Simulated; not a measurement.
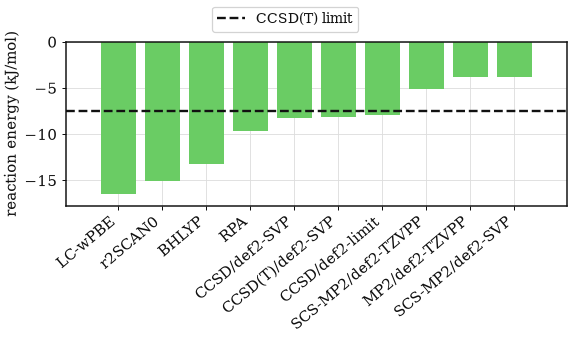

Electronic reaction energy of C₂H₇In (C[CH2][InH2]) + BH₂OF (OBF) → InBH₃OF (O[B](F)[InH2]) + C₂H₆ (CC) (SMILES in brackets) at several levels (functionals in def2-TZVPP unless a basis is named), isolated molecules at PBE0-D4 triple-zeta geometries, minima by their frequencies, no zero-point or thermal terms. The line is frozen-core CCSD(T) at the basis limit (MP2 extrapolated from triple and quadruple zeta, plus CCSD(T) less MP2 in a smaller set). RPA holds a correlation term that converges slowly with the basis, so part of the distance to the limit is basis error. The distance of CCSD/def2-SVP, CCSD(T)/def2-SVP, SCS-MP2/def2-TZVPP, MP2/def2-TZVPP and SCS-MP2/def2-SVP to the limit includes basis error. Core potentials past Kr.

> What range do the values span, the line included?

From −16.4 kJ/mol (LC-wPBE) to −3.8 kJ/mol (SCS-MP2/def2-SVP).

> Which level comes closest to the line (CCSD(T) limit), and which misses most?

Closest CCSD/def2-limit (−8.0 kJ/mol), against −7.4 kJ/mol; farthest LC-wPBE (−16.4 kJ/mol).

Caveats: outer-core shells are correlated without core-valence functions, which makes the correlated values less sure; spin-orbit coupling is left out, and with In it can shift these values.
